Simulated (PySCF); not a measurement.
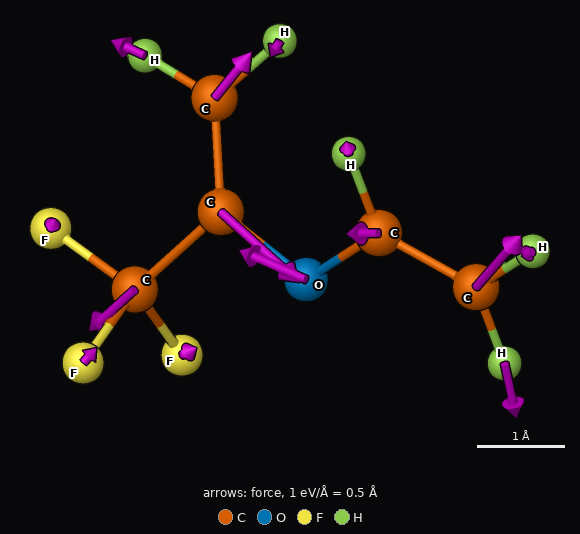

Starting geometry of C$_{5}$H$_{5}$F$_{3}$O with the computed forces as purple arrows. The picture is a ball-and-stick view, seen at a tilt.

The start comes from GFN2-xTB. Its atoms were then displaced at random by about 0.01 Å.

These are results of PBE0-D3(BJ)/def2-SVP geometry optimisation, gas phase in PySCF, not measurements. 

### Is this structure relaxed? If not, where do the atoms go?

It isn't relaxed: the largest force vector, on a C atom, is 2.80 eV/Å. The final displacements have little in common with the starting forces (cosine between the two patterns 0.10). The atom that moves furthest after the best rigid fit is an H atom (0.34 Å). By element the largest moves are H 0.34 Å, F 0.14 Å, C 0.11 Å, O 0.07 Å. Among the contacts that change: C–O 1.399 → 1.348 Å, C–H 1.053 → 1.092 Å, C–C 1.488 → 1.510 Å, C–C 1.314 → 1.334 Å. Among the angles between lasting bonds that change: C–C–H 124.0° → 121.1°, F–C–F 105.3° → 108.0°, H–C–H 116.3° → 118.9°. After 10 geometry steps the energy has fallen by 4.26 kcal/mol.

Time and hardware: the PBE0-D3(BJ)/def2-SVP geometry optimisation behind this (14 atoms in its input) took 2.7 min of wall time on one thread of Intel Xeon at 2.7 GHz, with a peak memory of 0.6 GiB. The host was shared with other jobs.
